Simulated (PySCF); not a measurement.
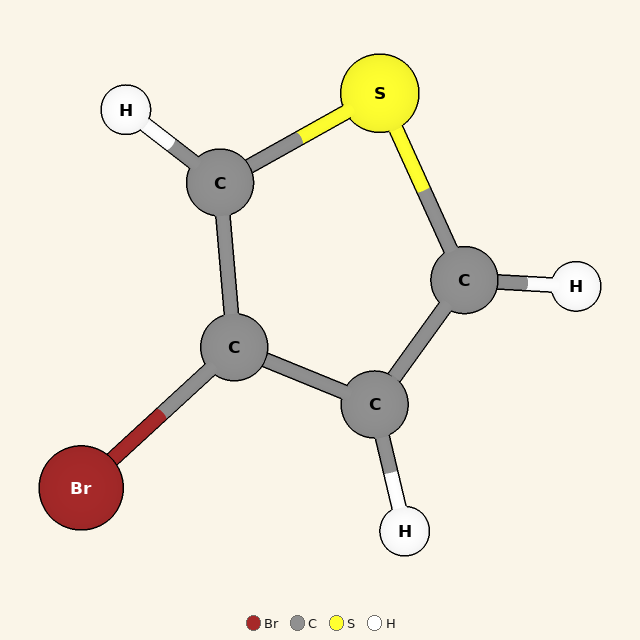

The computed structure is the end point of a GFN2-xTB optimisation. No frequency run is at hand to confirm it as a minimum. Properties computed with CAM-B3LYP/def2-SVPD, gas phase (PySCF 2.14.0). Excitations: vertical, linear response.

> What is the HOMO energy (Kohn–Sham orbital)?

−8.22 eV.

> Give the brightest of the 8 lowest singlets at this level.

5.59 eV.

> Estimate the dipole moment.

1.33 D.

> Estimate the mean static polarisability.

83.6 bohr³.

The geometry is semi-empirical. Around Br such bond lengths and angles can be off by a tenth of an ångström or more and by several degrees, and values that hang on the shape move with them.

Timing: the TDDFT CAM-B3LYP/def2-SVPD run behind this (9 atoms in its input) took 28 s on one thread (processor not recorded).
